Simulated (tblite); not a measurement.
## C₃H₈F₂OSi₃: geometry relaxation (part 3 of 3)

Continued. System: C₃H₈F₂OSi₃, SMILES O=CC(F)(F)[Si@@H]1C[SiH2][SiH2]1. Method: GFN2-xTB geometry optimisation, gas phase (tblite 0.8.0). It belongs to a series of runs on one base structure; here: H on C replaced by CHO.

Geometry of the input (Å):
```
O  -3.5285  0.0914  -1.1847
C  -2.9191  0.3300  -0.1485
C  -1.7378  -0.5463  0.1881
F  -1.9830  -1.1694  1.4000
F  -1.5892  -1.5143  -0.7715
Si -0.1644  0.3698  0.3663
C  1.1297  0.1240  -0.9617
Si 2.3852  0.5997  0.3792
Si 1.2580  -0.7616  1.7173
H  -3.2352  1.1481  0.5163
H  -0.2668  1.7894  0.7236
H  1.2168  -0.9476  -1.1906
H  1.0912  0.8363  -1.7922
H  3.7563  0.2061  0.0859
H  2.1821  2.0079  0.7915
H  1.2545  -2.1694  1.3953
H  1.1433  -0.3819  3.1253
```

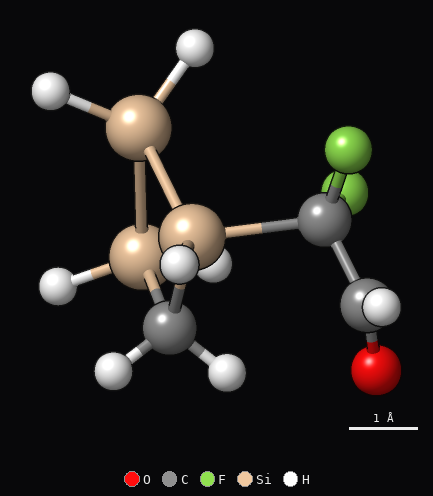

The geometry at step 150 of the log (ball-and-stick view, seen at a tilt).

Trajectory as extended XYZ, continued:
```
17
Properties=species:S:1:pos:R:3:forces:R:3 step=126 energy=-792.95431
O    -2.0943    0.0661   -1.8969   -0.0020  -0.0010  -0.0210
C    -2.4359   -0.2059   -0.7741    0.0280  -0.0050   0.0360
C    -1.5614   -0.7769    0.2602   -0.0230  -0.0050   0.0230
F    -2.2726   -1.3630    1.2745    0.0070   0.0170  -0.0260
F    -0.7035   -1.7406   -0.1929   -0.0020   0.0000   0.0140
Si   -0.4399    0.6808    1.0047   -0.0030  -0.0040  -0.0180
C     0.7326    1.1100   -0.4558   -0.0460   0.0110  -0.0130
Si    2.2516   -0.0446   -0.1161    0.0390   0.0070   0.0180
Si    1.3242   -0.4947    2.0173    0.0050  -0.0060  -0.0360
H    -3.4245    0.0821   -0.3663    0.0020   0.0100  -0.0070
H    -1.4487    1.6943    1.3502   -0.0110   0.0100   0.0040
H     0.2749    0.9453   -1.4300    0.0100   0.0020   0.0010
H     1.0209    2.1607   -0.4389    0.0010  -0.0300  -0.0010
H     2.3508   -1.1552   -1.0632   -0.0150   0.0150  -0.0110
H     3.5137    0.7035   -0.2015    0.0060   0.0000   0.0020
H     1.0246   -1.8505    2.4815    0.0100  -0.0320   0.0210
H     1.8806    0.2008    3.1868   -0.0040   0.0090   0.0130
17
Properties=species:S:1:pos:R:3:forces:R:3 step=132 energy=-792.95576
O    -2.0501    0.0420   -1.9003   -0.0060  -0.0140   0.0290
C    -2.4119   -0.2114   -0.7786   -0.0090   0.0080  -0.0400
C    -1.5651   -0.7775    0.2784    0.0000  -0.0080  -0.0180
F    -2.3021   -1.3369    1.2868   -0.0050   0.0000   0.0180
F    -0.7113   -1.7595   -0.1433    0.0050   0.0050   0.0140
Si   -0.4422    0.6835    1.0100    0.0090   0.0000   0.0000
C     0.7238    1.1119   -0.4541    0.0170  -0.0160   0.0020
Si    2.2531   -0.0343   -0.1191   -0.0240   0.0190  -0.0100
Si    1.3255   -0.5025    2.0090    0.0070   0.0050   0.0300
H    -3.4041    0.0920   -0.3914   -0.0010   0.0200  -0.0100
H    -1.4504    1.7015    1.3494    0.0020  -0.0090   0.0080
H     0.2659    0.9440   -1.4275    0.0100   0.0130   0.0050
H     1.0129    2.1614   -0.4368   -0.0140   0.0100  -0.0150
H     2.3347   -1.1370   -1.0753    0.0090  -0.0100  -0.0180
H     3.5139    0.7154   -0.2174   -0.0070  -0.0080   0.0140
H     1.0154   -1.8618    2.4623    0.0250  -0.0020   0.0090
H     1.8850    0.1813    3.1873   -0.0180  -0.0120  -0.0190
17
Properties=species:S:1:pos:R:3:forces:R:3 step=138 energy=-792.95704
O    -2.0253    0.0248   -1.9025    0.0000  -0.0200  -0.0030
C    -2.4023   -0.2095   -0.7817    0.0030   0.0060  -0.0020
C    -1.5754   -0.7791    0.2885    0.0070   0.0180   0.0000
F    -2.3256   -1.3176    1.2985   -0.0030   0.0040  -0.0030
F    -0.7216   -1.7712   -0.1089   -0.0280  -0.0070  -0.0120
Si   -0.4414    0.6793    1.0111   -0.0110  -0.0110   0.0020
C     0.7181    1.1069   -0.4585    0.0050   0.0150  -0.0070
Si    2.2549   -0.0248   -0.1225    0.0040  -0.0210  -0.0060
Si    1.3268   -0.5124    2.0038    0.0030   0.0030   0.0040
H    -3.3884    0.1275   -0.4059    0.0080  -0.0070  -0.0020
H    -1.4474    1.6966    1.3589    0.0070   0.0000   0.0060
H     0.2649    0.9253   -1.4313   -0.0260  -0.0040   0.0020
H     0.9915    2.1608   -0.4559    0.0100   0.0060   0.0070
H     2.3530   -1.1241   -1.0841    0.0040   0.0150   0.0040
H     3.5082    0.7381   -0.2151   -0.0030  -0.0090   0.0170
H     1.0295   -1.8753    2.4563    0.0170   0.0030  -0.0080
H     1.8735    0.1670    3.1886    0.0040   0.0100  -0.0010
17
Properties=species:S:1:pos:R:3:forces:R:3 step=144 energy=-792.95861
O    -1.9684   -0.0339   -1.9176   -0.0100   0.0030  -0.0080
C    -2.3742   -0.2166   -0.7973   -0.0050  -0.0050  -0.0010
C    -1.5831   -0.7710    0.3069   -0.0070  -0.0170  -0.0020
F    -2.3655   -1.2743    1.3104   -0.0050   0.0090   0.0040
F    -0.7425   -1.7878   -0.0535   -0.0010  -0.0180  -0.0010
Si   -0.4402    0.6789    1.0267    0.0070   0.0080   0.0030
C     0.7031    1.1127   -0.4547   -0.0040  -0.0120   0.0090
Si    2.2425   -0.0207   -0.1352   -0.0010   0.0000   0.0150
Si    1.3360   -0.5199    1.9987   -0.0020  -0.0020  -0.0200
H    -3.3586    0.1552   -0.4535   -0.0100   0.0070  -0.0090
H    -1.4407    1.6988    1.3824   -0.0020  -0.0020   0.0090
H     0.2336    0.9230   -1.4187    0.0040   0.0100   0.0020
H     0.9737    2.1671   -0.4609    0.0090  -0.0010   0.0070
H     2.3381   -1.1014   -1.1165    0.0080  -0.0030   0.0040
H     3.4979    0.7393   -0.2066    0.0060   0.0050  -0.0020
H     1.0593   -1.8902    2.4411    0.0010   0.0030  -0.0040
H     1.8820    0.1528    3.1878    0.0110   0.0140  -0.0050
17
Properties=species:S:1:pos:R:3:forces:R:3 step=150 energy=-792.95928
O    -1.9831   -0.0294   -1.9196   -0.0140  -0.0050   0.0210
C    -2.3858   -0.2106   -0.7976   -0.0070   0.0040  -0.0160
C    -1.5942   -0.7738    0.3029   -0.0160   0.0010  -0.0010
F    -2.3777   -1.2652    1.3120   -0.0060   0.0020  -0.0020
F    -0.7692   -1.8021   -0.0608    0.0030   0.0130   0.0110
Si   -0.4401    0.6702    1.0221    0.0020  -0.0160  -0.0120
C     0.7060    1.1028   -0.4579    0.0010   0.0070   0.0050
Si    2.2537   -0.0171   -0.1280    0.0080  -0.0010  -0.0150
Si    1.3388   -0.5223    1.9961    0.0050   0.0030   0.0250
H    -3.3665    0.1698   -0.4502    0.0160  -0.0050  -0.0080
H    -1.4369    1.6912    1.3873    0.0070  -0.0090   0.0010
H     0.2385    0.9073   -1.4217    0.0110   0.0050  -0.0010
H     0.9735    2.1583   -0.4698   -0.0060  -0.0050   0.0110
H     2.3729   -1.0915   -1.1142    0.0030  -0.0010   0.0080
H     3.5028    0.7552   -0.1857   -0.0030   0.0040  -0.0040
H     1.0830   -1.8954    2.4423   -0.0060   0.0090  -0.0040
H     1.8774    0.1648    3.1821    0.0020  -0.0050  -0.0180
17
Properties=species:S:1:pos:R:3:forces:R:3 step=156 energy=-792.95989
O    -1.9525   -0.0583   -1.9240    0.0010  -0.0140  -0.0030
C    -2.3744   -0.2206   -0.8063    0.0020  -0.0010  -0.0040
C    -1.6072   -0.7756    0.3145    0.0240   0.0230   0.0120
F    -2.4088   -1.2333    1.3247   -0.0090  -0.0090  -0.0160
F    -0.7889   -1.8202   -0.0158   -0.0120  -0.0040  -0.0020
Si   -0.4402    0.6643    1.0225   -0.0150   0.0030   0.0050
C     0.7035    1.1070   -0.4547    0.0100  -0.0030  -0.0050
Si    2.2537   -0.0132   -0.1344   -0.0020   0.0100  -0.0050
Si    1.3422   -0.5256    1.9896    0.0080   0.0010  -0.0030
H    -3.3541    0.1772   -0.4801   -0.0180   0.0050   0.0070
H    -1.4332    1.6855    1.3967    0.0040  -0.0050   0.0000
H     0.2375    0.9220   -1.4213    0.0080   0.0030  -0.0020
H     0.9710    2.1624   -0.4538   -0.0050   0.0010   0.0040
H     2.3733   -1.0839   -1.1244    0.0020   0.0010   0.0060
H     3.4989    0.7654   -0.1925    0.0000  -0.0010  -0.0050
H     1.0857   -1.9004    2.4259   -0.0020  -0.0070   0.0130
H     1.8865    0.1592    3.1728    0.0050  -0.0030   0.0010
17
Properties=species:S:1:pos:R:3:forces:R:3 step=162 energy=-792.96024
O    -1.9469   -0.0761   -1.9295    0.0010  -0.0020  -0.0090
C    -2.3727   -0.2231   -0.8116    0.0000   0.0020   0.0080
C    -1.6125   -0.7729    0.3180   -0.0100  -0.0080  -0.0080
F    -2.4274   -1.2222    1.3215    0.0040   0.0020   0.0090
F    -0.8014   -1.8266   -0.0018   -0.0040   0.0040  -0.0060
Si   -0.4408    0.6612    1.0251    0.0080  -0.0080   0.0050
C     0.7030    1.1077   -0.4521   -0.0030   0.0050  -0.0060
Si    2.2551   -0.0105   -0.1372    0.0010   0.0010   0.0070
Si    1.3471   -0.5271    1.9873   -0.0030  -0.0040  -0.0100
H    -3.3519    0.1828   -0.4913    0.0020  -0.0010  -0.0060
H    -1.4323    1.6817    1.4043    0.0030   0.0020  -0.0010
H     0.2396    0.9277   -1.4209   -0.0010   0.0010   0.0040
H     0.9682    2.1637   -0.4446    0.0010   0.0020  -0.0010
H     2.3789   -1.0807   -1.1275   -0.0040   0.0040   0.0040
H     3.4995    0.7695   -0.1949    0.0000   0.0010  -0.0060
H     1.0911   -1.9012    2.4274    0.0000  -0.0020   0.0080
H     1.8964    0.1582    3.1674    0.0040   0.0020   0.0070
17
Properties=species:S:1:pos:R:3:forces:R:3 step=168 energy=-792.96037
O    -1.9457   -0.0875   -1.9338    0.0020   0.0020   0.0030
C    -2.3730   -0.2237   -0.8151   -0.0050  -0.0040   0.0000
C    -1.6170   -0.7723    0.3181    0.0030  -0.0010  -0.0040
F    -2.4339   -1.2153    1.3230    0.0010   0.0010  -0.0010
F    -0.8099   -1.8297    0.0007   -0.0020  -0.0040  -0.0010
Si   -0.4395    0.6565    1.0268    0.0000   0.0050  -0.0040
C     0.7026    1.1084   -0.4505    0.0010  -0.0020   0.0060
Si    2.2566   -0.0075   -0.1369   -0.0020  -0.0020   0.0010
Si    1.3503   -0.5301    1.9870   -0.0010  -0.0010   0.0020
H    -3.3506    0.1893   -0.4992    0.0020   0.0010   0.0000
H    -1.4287    1.6788    1.4075    0.0020   0.0010   0.0020
H     0.2391    0.9290   -1.4191    0.0000  -0.0010  -0.0010
H     0.9660    2.1648   -0.4413   -0.0010   0.0030   0.0000
H     2.3797   -1.0762   -1.1285   -0.0030  -0.0020   0.0010
H     3.5002    0.7730   -0.1970    0.0020   0.0040  -0.0020
H     1.0960   -1.9034    2.4320    0.0030   0.0040   0.0010
H     1.9008    0.1581    3.1659   -0.0010  -0.0040  -0.0020
```

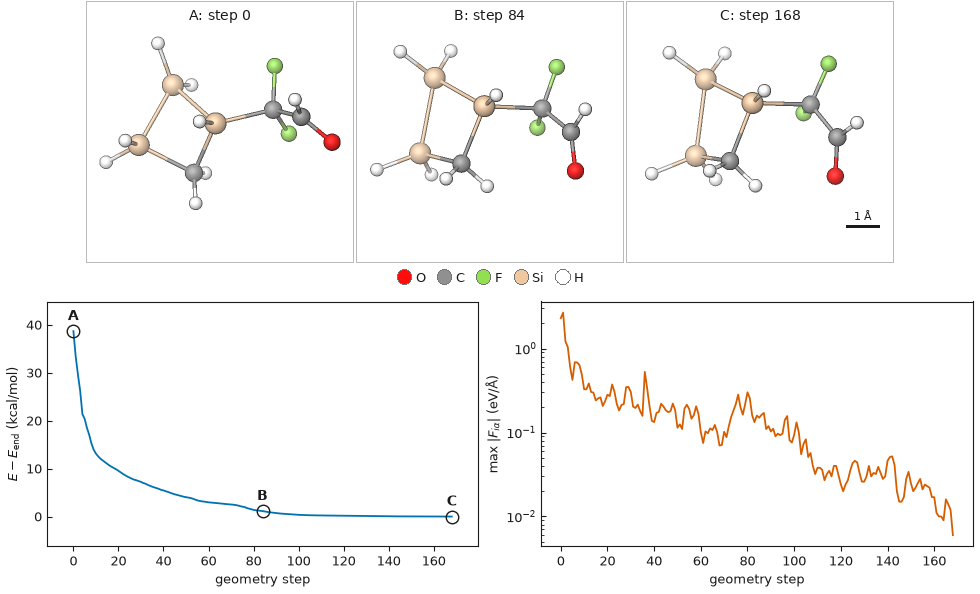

Frames of the relaxation (ball-and-stick view, seen at a tilt) above the curves, on which the letters mark them (steps are counted from 0).

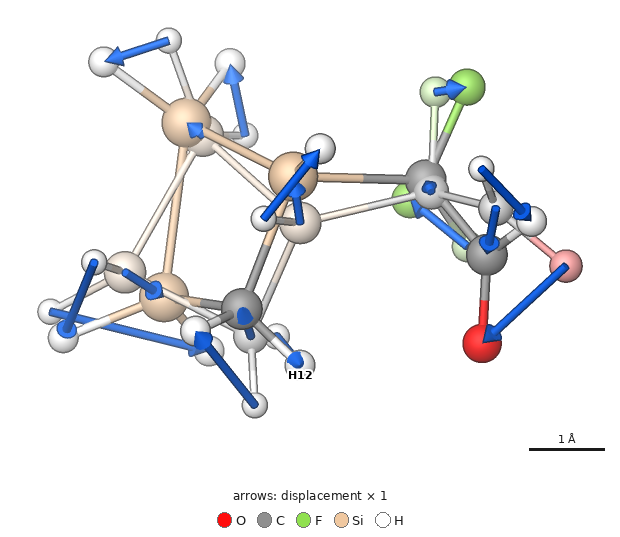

Start (faint) and end (solid) with the displacements as blue arrows, at true length (ball-and-stick view, seen at a tilt). The two geometries are laid on each other by the best rigid fit. Over 168 geometry steps the energy falls by 38.7 kcal/mol. Largest force component: 2.3 eV/Å at the start, 0.006 eV/Å at the end. H14 moves most after the best rigid fit: 2.36 Å. By element the largest moves are H 2.36 Å, O 1.71 Å, C 1.15 Å, F 1.09 Å, Si 0.90 Å. Among the contacts that change: C3–Si6 1.829 → 1.982 Å, Si8–Si9 2.217 → 2.368 Å, Si6–Si9 2.265 → 2.352 Å, Si6–C7 1.870 → 1.921 Å. Among the angles that change: Si9–Si6–H11 112.5° → 139.1°, Si6–C7–Si8 85.6° → 102.5°, C3–Si6–H11 116.6° → 101.2°. (Atoms are counted from 1 in the order of the input.)

Key numbers:

- outcome: converged
- total energy: −792.9604 eV
- wall time: 2.9 s
- peak memory: 0.18 GiB

Hardware used: one thread of Arm Neoverse N1. The host was shared with other jobs.
